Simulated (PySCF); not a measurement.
# One shape, several levels: P4SO2 (PP3SOO nortricyclane)

We compute a comparison of 6 runs (HF/STO-3G, HF/def2-SVP, B3LYP/6-31G**, PBE0/def2-SVP, B3LYP/6-31G*, B3LYP/aug-cc-pVDZ) of P4SO2 (PP3SOO nortricyclane). The job is set up through a Python script.

Program for the calculation: PySCF 2.14.0.

## 1. Starting point

P4SO2 has 7 atoms, charge 0, and is taken as a singlet. The coordinates come from a GFN2-xTB relaxation.

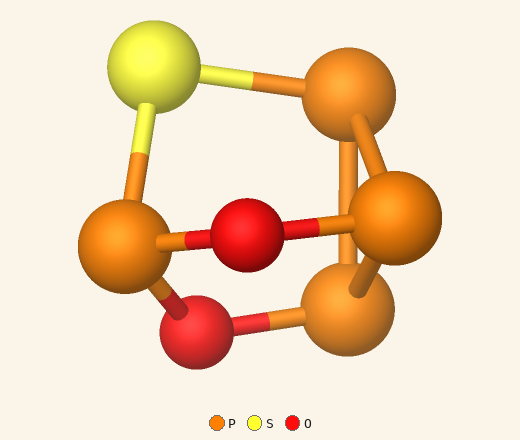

Viewed from a chosen angle; phosphorus orange, sulfur yellow, oxygen red.

## 2. Energy and forces at HF/STO-3G (run 1)

Input file job.py:

```python
from pyscf import gto

mol = gto.M(
    atom='''
P     -0.199030    -1.519130     0.148100
S     -1.939330    -0.287290    -0.145290
P     -0.887180     1.532200    -0.248500
P      1.048270     0.750930    -1.131820
O      0.675930    -0.866910    -1.067280
P      0.843170     0.996230     1.113470
O      0.458160    -0.606020     1.331320
''',
    basis='sto-3g',
    verbose=4,
    spin=0,
    max_memory=1860,
    charge=0,
)

calc0 = mol.RHF()
calc0.conv_tol = 1e-10
calc0.kernel()
if not calc0.converged:
    calc0 = calc0.newton().run(calc0.mo_coeff, calc0.mo_occ)

etot = calc0.e_tot
print('E(%s) = %.9f' % ('HF', etot))
grad = calc0.nuc_grad_method().kernel()
dip = calc0.dip_moment()
pop, q = calc0.mulliken_pop()
```

On the command line:

```console
$ OMP_NUM_THREADS=1 python job.py
```

The program printed:

```text
PySCF version 2.14.0

[... 65 lines left out ...]
converged SCF energy = -1888.60857225978
[... 14 lines left out ...]
Dipole moment(X, Y, Z, Debye):  0.64208,  0.42075,  0.01296
[... 63 lines left out ...]
charge of    6O =     -0.53943
```

Wall time 11 s (1 thread of Intel Xeon at 2.50GHz (Skylake/Cascade Lake), shared host); peak memory 0.13 GiB.

## 3. Energy and gradient at HF/def2-SVP (run 2)

Input file run.py:

```python
from pyscf import gto, scf

mol = gto.M(
    atom='''
P     -0.199030    -1.519130     0.148100
S     -1.939330    -0.287290    -0.145290
P     -0.887180     1.532200    -0.248500
P      1.048270     0.750930    -1.131820
O      0.675930    -0.866910    -1.067280
P      0.843170     0.996230     1.113470
O      0.458160    -0.606020     1.331320
''',
    verbose=4,
    max_memory=1860,
    basis='def2-svp',
)

mf = scf.RHF(mol)
mf.conv_tol = 1e-10
mf.kernel()
if not mf.converged:
    mf = mf.newton().run(mf.mo_coeff, mf.mo_occ)

e_tot = mf.e_tot
print('E = %.10f Eh' % e_tot)
grad = mf.nuc_grad_method().kernel()
dip = mf.dip_moment()
pop, q = mf.mulliken_pop()
```

On the command line:

```console
$ OMP_NUM_THREADS=1 python run.py
```

The program printed:

```text
PySCF version 2.14.0

[... 65 lines left out ...]
converged SCF energy = -1909.61276508537
[... 14 lines left out ...]
Dipole moment(X, Y, Z, Debye):  0.77074,  0.62340,  0.00220
[... 126 lines left out ...]
charge of    6O =     -0.78081
```

Run time: 53 s. Hardware: 1 thread of Intel Xeon at 2.50GHz (Skylake/Cascade Lake), shared host; peak memory 0.3 GiB.

Runs 3 to 5 aren't shown in full; the table further down has their settings and results.

## 4. Energy and forces at B3LYP/aug-cc-pVDZ (run 6)

Input file calc.py:

```python
import pyscf.grad
from pyscf import gto, dft

system = gto.Mole()
system.atom = '''
P     -0.376112    -2.870740     0.279868
S     -3.664803    -0.542899    -0.274558
P     -1.676527     2.895438    -0.469597
P      1.980943     1.419052    -2.138830
O      1.277323    -1.638222    -2.016867
P      1.593360     1.882602     2.104153
O      0.865797    -1.145212     2.515830
'''
system.spin = 0
system.basis = 'aug-cc-pvdz'
system.max_memory = 1860
system.charge = 0
system.verbose = 3
system.unit = 'bohr'
system.build()

ks = dft.RKS(system)
ks.xc = 'b3lyp'
ks.grids.level = 5
ks.conv_tol = 1e-10
ks.kernel()
if not ks.converged:
    ks = ks.newton().run(ks.mo_coeff, ks.mo_occ)

etot = ks.e_tot
print('E(%s) = %.9f' % ('B3LYP', etot))
grad = ks.Gradients().kernel()
ks.analyze()
```

On the command line:

```console
$ OMP_NUM_THREADS=1 python calc.py
```

The program printed:

```text
converged SCF energy = -1914.26904703241
[... 24 lines left out ...]
MO #13  energy= -5.9309064823858   occ= 2
[... 20 lines left out ...]
MO #34  energy= -0.552819622529134 occ= 2
[... 20 lines left out ...]
MO #55  energy= 0.0236921875269655 occ= 0
[... 20 lines left out ...]
MO #76  energy= 0.17894187434948   occ= 0
[... 20 lines left out ...]
MO #97  energy= 0.357509558762701  occ= 0
[... 20 lines left out ...]
MO #118 energy= 0.677610933782491  occ= 0
[... 20 lines left out ...]
MO #139 energy= 0.910594715999343  occ= 0
[... 20 lines left out ...]
MO #160 energy= 1.38848077112176   occ= 0
[... 20 lines left out ...]
MO #181 energy= 3.45126875033906   occ= 0
[... 8 lines left out ...]
Dipole moment(X, Y, Z, Debye):  0.57722,  0.40886,  0.00798
```

Wall time 7.7 min (1 thread of Intel Xeon at 2.50GHz (Skylake/Cascade Lake), shared host); peak memory 2.5 GiB.

## 5. All runs side by side

| run | level | integration grid | Cartesian functions | energy (Eh) | dipole moment (D) | HOMO energy (eV) | LUMO energy (eV) | wall time |
| --- | --- | --- | --- | --- | --- | --- | --- | --- |
| 1 | HF/STO-3G | – | no | -1888.608572 | 0.77 | -5.91 | 6.96 | 11 s |
| 2 | HF/def2-SVP | – | no | -1909.612765 | 0.99 | -9.44 | 1.88 | 53 s |
| 3 | B3LYP/6-31G** (spherical functions) | 5 | no | -1914.125913 | 0.93 | -6.96 | -2.04 | 4 min |
| 4 | PBE0/def2-SVP | 5 | no | -1912.693937 | 0.74 | -7.25 | -1.84 | 3.5 min |
| 5 | B3LYP/6-31G* (Cartesian functions) | 5 | yes | -1914.140514 | 0.93 | -6.96 | -2.05 | 3.4 min |
| 6 | B3LYP/aug-cc-pVDZ | 5 | no | -1914.269047 | 0.71 | -6.96 | -2.18 | 7.7 min |

## 6. Results

| quantity | value |
| --- | --- |
| run 6: total energy | -1914.26905 Eh |
| run 6: dipole moment | 0.71 D |
| run 6: HOMO energy | -6.96 eV |
| run 6: LUMO energy | -2.18 eV |
| run 6: HOMO–LUMO gap | 4.78 eV |
| run 6: largest force on an atom | 2.051 eV/Å |

What this shows: The dipole moment (its size) runs from 0.71 D (B3LYP/aug-cc-pVDZ) to 0.99 D (HF/def2-SVP). The two ends differ in method and basis. The HOMO–LUMO gap runs from 4.78 eV (B3LYP/aug-cc-pVDZ) to 12.87 eV (HF/STO-3G). Totals of different functionals can't be ranked against each other. In run 1 the basis is minimal, so the values are rough. All runs together took 20 min, the longest 7.7 min.
